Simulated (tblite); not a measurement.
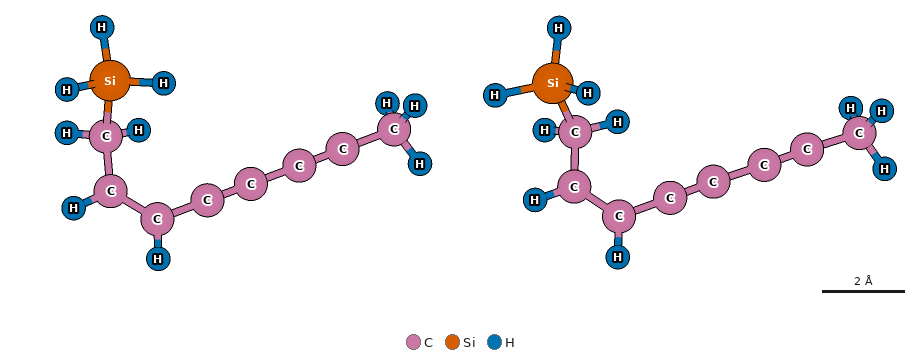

Two geometries of C8H10Si, drawn at one scale. One is the start of a relaxation, the other its converged end. A ball-and-stick model, seen at a tilt.

Level of theory: GFN2-xTB geometry optimisation, gas phase (tblite). 

Which of the two is the end point?

Answer. The left one is the relaxed one. Over 161 geometry steps the energy falls by 8.50 kcal/mol. The atom that moves furthest after the best rigid fit is an H atom (1.09 Å). Largest moves by element: H 1.09 Å, Si 0.44 Å, C 0.28 Å. Near-neighbour distances that change, for instance: C–C 1.431 → 1.354 Å, C–C 1.437 → 1.401 Å, C–C 1.474 → 1.442 Å, C–Si 1.883 → 1.914 Å. Among the angles between lasting bonds that change: C–C–Si 104.2° → 110.4°, H–C–H 113.5° → 108.2°, H–C–H 113.1° → 108.8°. Among other motions, groups turn about C–C by about 25°.
